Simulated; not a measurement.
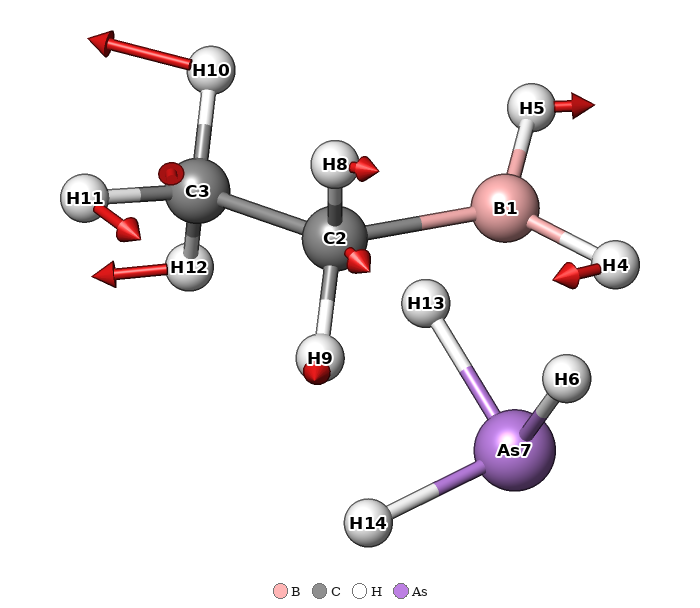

The arrows show one normal mode. Harmonic vibrations computed with RKS PBE0-D4/def2-TZVP at a stationary point of the same level.

At what wavenumber does it lie?

1105 cm⁻¹; it is mode 19 of 36 counted from the lowest.

Run time: a run of the PBE0-D4/def2-TZVP vibrational analysis behind this (14 atoms in its input) needed 90 s of wall time on 8 threads of Intel Xeon 6975P-C. The host was shared, and the program was a development build.
